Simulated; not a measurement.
System: MgCdSe2 (ordered alloy on rocksalt lattice), space group R-3m (No. 166), 4 atoms in the primitive cell, relaxed with r2SCAN; a = 3.951 Å, c = 19.353 Å (hexagonal axes). Starting point: PBE, built-in PAW set, no spin polarisation, no spin-orbit coupling, 4×4×4 k mesh, 420 eV cutoff, fixed occupations. Many-body step: G0W0 with empty bands 260, screening cutoff 120 eV and frequency treatment contour deformation.

In PBE the smallest gap over these k points is 0.60 eV, with direct gaps of 0.81 eV at F, 1.58 eV at Γ and 3.48 eV at Z.

### What does G0W0 give?

Over the k points that were corrected, the smallest gap goes from 0.60 eV in PBE (Z to F) to 1.36 eV in G0W0 (Z to F), a change of +0.76 eV (+127 %). Counted from the valence top, the lowest empty level moves by +0.76 eV at F, +0.89 eV at Γ and +0.87 eV at Z; over the 10 points that were corrected the shifts run from +0.76 to +0.89 eV: a spread of 0.13 eV on a mean of 0.83 eV, so one scissor shift describes this level only roughly. Only two empty levels a point were corrected, so a higher one could drop under them. Down to 2.3 eV under the top, the filled levels drop by about 0.03 eV more for each eV of depth, so the valence band is stretched by about 3 %.

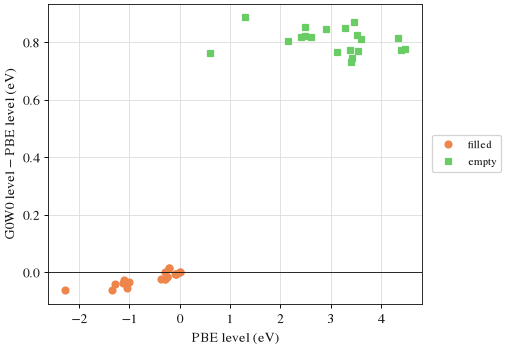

Change of each level from PBE to G0W0 against its PBE energy, both sets counted from their own valence top.

| k point | PBE direct gap (eV) | G0W0 direct gap (eV) |
| --- | --- | --- |
| F | 0.81 | 1.55 |
| Γ | 1.58 | 2.49 |
| Z | 3.48 | 4.35 |

The k mesh is coarse (spacing up to 0.47 Å⁻¹), so the values aren't converged. The filled d shell of Cd makes GW gaps converge slowly, so they lie under their value at the basis limit. The GW screening of so narrow a gap isn't settled on this k mesh. Spin-orbit coupling is left out, which matters for Se. The cell was built by a generator and needn't be a form met in nature. Bands, cutoffs and mesh are finite, so these values aren't at the basis limit.

The run behind this (4 atoms in its input) needed 1.8 min of wall time on 2 threads of Intel Xeon 6975P-C (Granite Rapids), with a peak memory of 0.75 GiB. The command was `dft run input.yaml --threads 2 --pin off --max-ram 2211MiB --backend cpu --events-out ev --progress --plain --runs-dir out`. The host was shared with other jobs. The program was a development build.
